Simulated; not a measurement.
# Sb_N in GaN: formation energy and charge states

Sb on an N site (Sb_N) in GaN (F4̄3m), in a supercell of 54 atoms. The energies are r²SCAN results of an electronic-structure code. Formation energies are given with chemical potentials of the pure elements. For N that is the N-rich limit. Other conditions shift all charge states alike, by an amount that depends on the compounds of Sb too. The solid line is the lowest formation energy, dotted lines continue each charge state, and the slope is the charge.

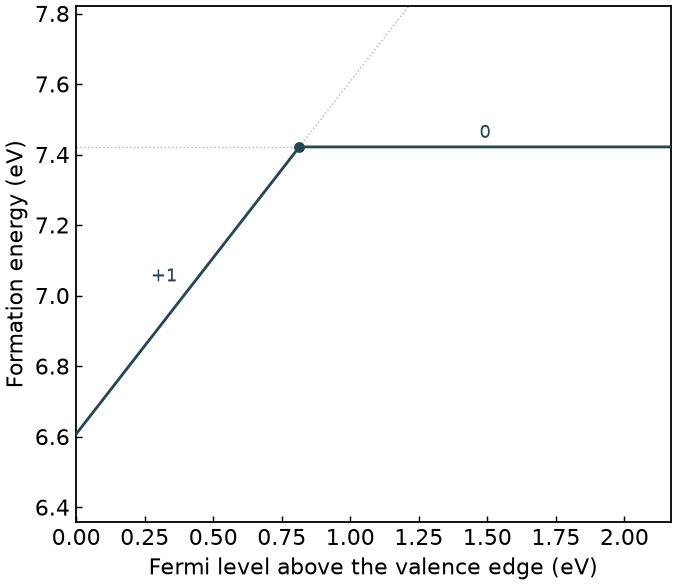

**Which charge state is the lowest with the Fermi level 1.3 eV above the valence edge, and what does the defect cost there?** 0, at 7.42 eV.

**Where is the level ε(+1/0)?** 0.81 eV above the valence edge, which is 1.35 eV below the conduction edge.

**Does it act as a donor or an acceptor when the Fermi level is in the middle of the gap?** Neither: it is neutral there.

Charge states from +1 to −1 were run. In charge state −1 carriers would sit in a band of the host, so it is left out. Charged states carry corrections for the periodic images and the potential's zero, of up to 0.66 eV. The gap is 2.17 eV in r²SCAN, as a rule still less than the measured one. The chemical potential of Sb is that of the pure element; where a compound with the host's elements holds it more firmly, the true limit is lower, which raises all these energies alike and leaves the levels alone.

Values given without a source come from calculations.

Measured cost of this study's runs, whether or not they are used above, all on 4 threads of Arm Neoverse V1, shared host:

| run | level | formula | atoms | charge | k-mesh | cutoff | runs | wall time |
| --- | --- | --- | --- | --- | --- | --- | --- | --- |
| relaxation of atoms | r2SCAN, spin-polarised | Ga27SbN26 | 54 | -1 | 2×2×2 | 500 eV | 1 | 14 min |
| relaxation of atoms | r2SCAN | Ga27SbN26 | 54 | 0 | 2×2×2 | 500 eV | 1 | 5.7 min |
| relaxation of atoms | r2SCAN, spin-polarised | Ga27SbN26 | 54 | +1 | 2×2×2 | 500 eV | 1 | 45 min |
| relaxation of atoms | r2SCAN | GaN | 2 | 0 | 6×6×6 | 500 eV | 1 | 1.6 s |
| SCF and fields at the nuclei, from a saved state | r2SCAN, spin-polarised | Ga27SbN26 | 54 | -1 | 2×2×2 | 500 eV | 1 | 2.5 min |
| SCF, from a saved state | r2SCAN | Ga27SbN26 | 54 | 0 | 2×2×2 | 500 eV | 3 | 65 s to 1.8 min each |
| SCF and fields at the nuclei, from a saved state | r2SCAN, spin-polarised | Ga27SbN26 | 54 | +1 | 2×2×2 | 500 eV | 1 | 2.2 min |
| SCF and bands | r2SCAN | GaN | 2 | 0 | 6×6×6 | 500 eV | 1 | 1.7 s |
| place-levels (post-processing) | r2SCAN | Ga27SbN26 | 54 | 0 | – | – | 1 | 0.36 s |

Each time is that of one step. Some steps read the files of earlier runs, which need not all be listed here.
